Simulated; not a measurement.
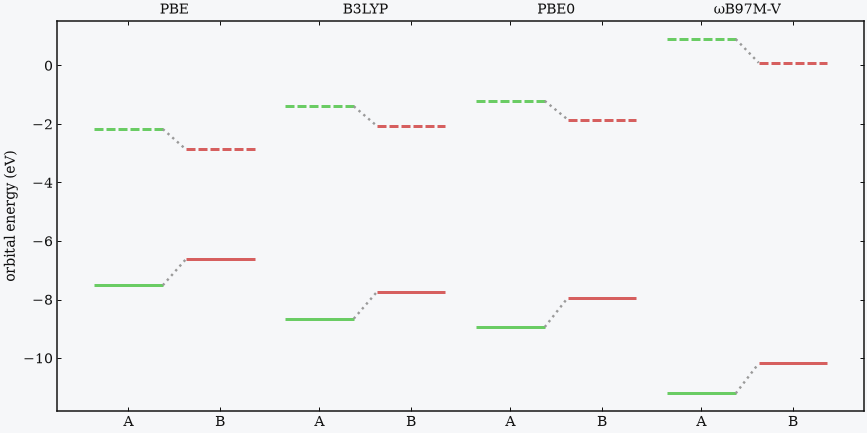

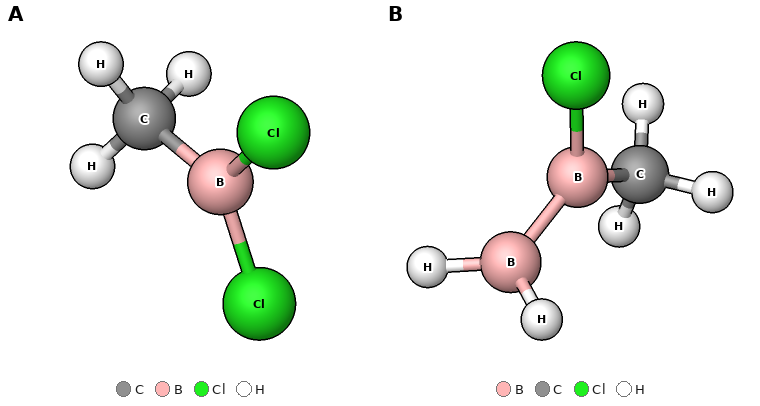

One change: A, CH₃BCl₂ (SMILES CB(Cl)Cl), becomes B, CH₅B₂Cl (SMILES BB(C)Cl). Cl on B is replaced by BH₂. HOMO (solid) and LUMO (dashed) computed in def2-TZVPP at PBE0-D4/def2-TZVP geometries, both minima by their frequencies, gas phase. Empty levels above zero depend strongly on the basis.

### What does the change do to HOMO and LUMO?

PBE: the HOMO rises by 0.88 eV, the LUMO falls by 0.69 eV, and the separation goes from 5.34 to 3.76 eV. B3LYP: the HOMO rises by 0.91 eV, the LUMO falls by 0.67 eV, and the separation goes from 7.26 to 5.69 eV. PBE0: the HOMO rises by 1.00 eV, the LUMO falls by 0.64 eV, and the separation goes from 7.73 to 6.10 eV. ωB97M-V: the HOMO rises by 1.02 eV, the LUMO falls by 0.81 eV, and the separation goes from 12.11 to 10.28 eV.

### Do the functionals agree on the effect?

They agree on the direction for both levels; the HOMO shift lies between 0.88 and 1.02 eV and the LUMO shift between −0.81 and −0.64 eV, while the separations themselves differ by up to 6.8 eV between functionals.
